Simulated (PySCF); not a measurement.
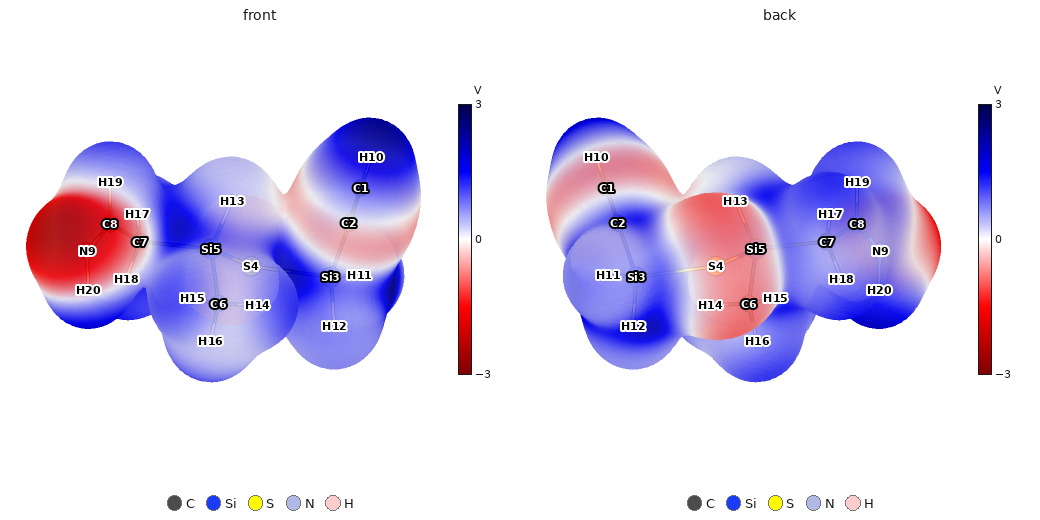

C$_{5}$H$_{11}$NSSi$_{2}$. The electrostatic potential painted on the density surface at 0.004 e/bohr³, seen from the front and from behind; red is negative and blue positive.

Geometry: GFN2-xTB.

These are results of PBE0/pcSseg-1, SCF density, gas phase, non-relativistic in PySCF 2.14.0, not measurements.

```yaml
atoms:
  - { symbol: C, position_ang: [3.7872, 0.9966, 0.4303] }
  - { symbol: C, position_ang: [3.3540, 0.1226, -0.2731] }
  - { symbol: Si, position_ang: [2.6554, -1.2016, -1.3545] }
  - { symbol: S, position_ang: [0.7379, -0.5508, -2.1040] }
  - { symbol: Si, position_ang: [-0.2805, 0.1969, -0.3565] }
  - { symbol: C, position_ang: [-0.4510, -1.1522, 0.9679] }
  - { symbol: C, position_ang: [-2.0080, 0.7258, -0.9805] }
  - { symbol: C, position_ang: [-2.7311, 1.3947, 0.1285] }
  - { symbol: N, position_ang: [-3.5091, 0.8782, 0.9685] }
  - { symbol: H, position_ang: [4.1826, 1.7536, 1.0438] }
  - { symbol: H, position_ang: [3.4548, -1.3741, -2.5569] }
  - { symbol: H, position_ang: [2.4568, -2.4134, -0.5628] }
  - { symbol: H, position_ang: [0.4709, 1.3439, 0.1542] }
  - { symbol: H, position_ang: [0.5057, -1.3668, 1.4371] }
  - { symbol: H, position_ang: [-1.1381, -0.8356, 1.7474] }
  - { symbol: H, position_ang: [-0.8297, -2.0807, 0.5455] }
  - { symbol: H, position_ang: [-1.9039, 1.3973, -1.8305] }
  - { symbol: H, position_ang: [-2.5536, -0.1604, -1.3095] }
  - { symbol: H, position_ang: [-2.5326, 2.4562, 0.2538] }
  - { symbol: H, position_ang: [-3.6728, -0.1196, 0.8290] }
```

> Which sites attract a positive test charge, and which a negative one?

A positive charge is drawn to the negative regions and a negative charge to the positive ones. The most negative region (about −2.3 V) lies over N9, the most positive (about +2.4 V) over Si3 and H10. N9 is a likely acceptor of a hydrogen bond.

Run time: the PBE0/pcSseg-1 NMR shielding run behind this (20 atoms in its input) needed 1.7 min on one thread of Arm Neoverse N1, with a peak memory of 1 GiB. The host was shared with other jobs, which can slow a run.
